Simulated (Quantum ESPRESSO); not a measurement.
# Band gap under strain: Hf₂CS₂ MXene monolayer

Runs of a Hf₂CS₂ MXene monolayer, by PBEsol in Quantum ESPRESSO; each point is a run of its own. Spin–orbit coupling is left out.

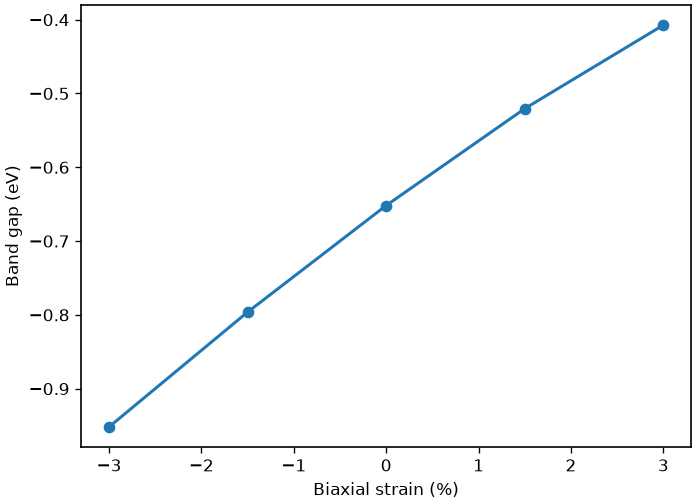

The gap is −0.65 eV in the starting cell, from which the strain counts, −0.95 eV at −3 % and −0.41 eV at +3 %. Among these cells the one at −1.5 % has the lowest energy, so the starting cell isn't quite the equilibrium of this functional. The gaps are taken between the mesh's k-points, so a finer mesh can make them a little smaller.

| Biaxial strain (%) | Band gap (eV) |
| --- | --- |
| −3 | −0.952 |
| −1.5 | −0.796 |
| 0 | −0.652 |
| 1.5 | −0.520 |
| 3 | −0.407 |

Unless a measurement is named, the values are calculated.

Cost of the run (Quantum ESPRESSO, whole script of 5 runs, PBEsol, Hf2CS2, k-mesh 12×12×1, cutoff 40 Ry): 24 min of wall time on 2 MPI ranks of Arm Neoverse N1, shared host.

[This study's Quantum ESPRESSO runs used version 7.5.]
